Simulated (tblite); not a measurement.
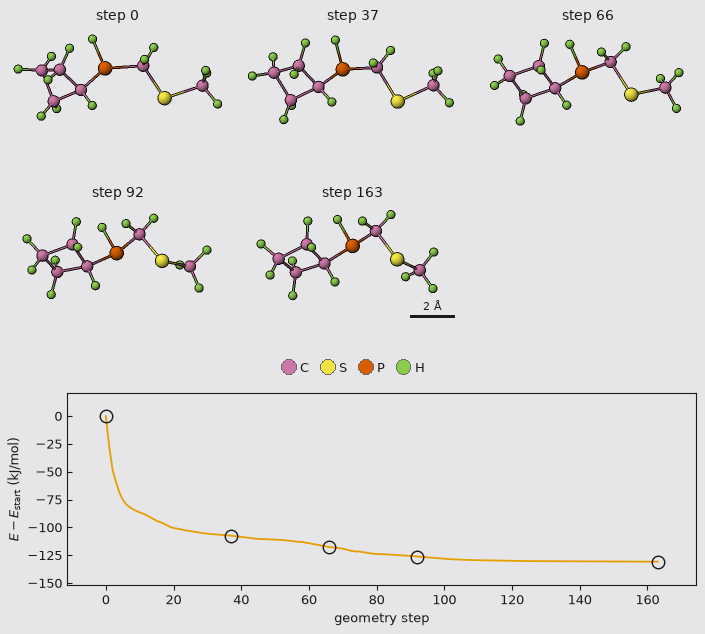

Frames of a relaxation of C$_{6}$H$_{13}$PS, marked on the history of the run. A ball-and-stick model, seen face on.

Level of theory: GFN2-xTB geometry optimisation, gas phase (tblite 0.8.0). 

### What happens along the run?

Over 163 geometry steps the energy falls by 130.8 kJ/mol. The largest move after the best rigid fit is that of an H atom, 2.08 Å. By element the largest moves are H 2.08 Å, S 1.70 Å, C 0.92 Å, P 0.70 Å. Some distances before and after: H–P 1.457 → 1.403 Å, C–P 1.879 → 1.853 Å, C–H 1.115 → 1.092 Å, C–S 1.833 → 1.811 Å. Among the angles between lasting bonds that change: C–P–H 108.3° → 93.2°, C–P–C 112.2° → 97.5°, C–P–H 104.9° → 95.8°. Groups turn about C–S by about 95°, C–S by about 20°. The run took 1.2 s on 1 thread of Arm Neoverse V2, on a shared host. From step 0 to 37: an H atom moves most (0.63 Å), energy −107.5 kJ/mol. From step 37 to 66: the S atom moves most (0.82 Å), energy −10.1 kJ/mol. From step 66 to 92: the S atom moves most (0.67 Å), energy −8.56 kJ/mol. From step 92 to 163: an H atom moves most (0.73 Å), energy −4.60 kJ/mol.

| step | E − E(0), kJ/mol |
| --- | --- |
| 0 | 0.00 |
| 1 | -27.15 |
| 2 | -48.23 |
| 3 | -59.30 |
| 4 | -68.61 |
| 5 | -74.99 |
| 6 | -79.17 |
| 7 | -81.65 |
| 8 | -83.66 |
| 9 | -85.16 |
| 10 | -86.51 |
| 18 | -98.00 |
| 26 | -103.74 |
| 34 | -106.69 |
| 42 | -109.28 |
| 50 | -110.92 |
| 58 | -112.99 |
| 66 | -117.60 |
| 74 | -121.69 |
| 82 | -124.17 |
| 91 | -125.75 |
| 99 | -127.87 |
| 107 | -129.21 |
| 115 | -129.70 |
| 123 | -130.20 |
| 131 | -130.34 |
| 139 | -130.43 |
| 147 | -130.51 |
| 155 | -130.70 |
| 163 | -130.76 |
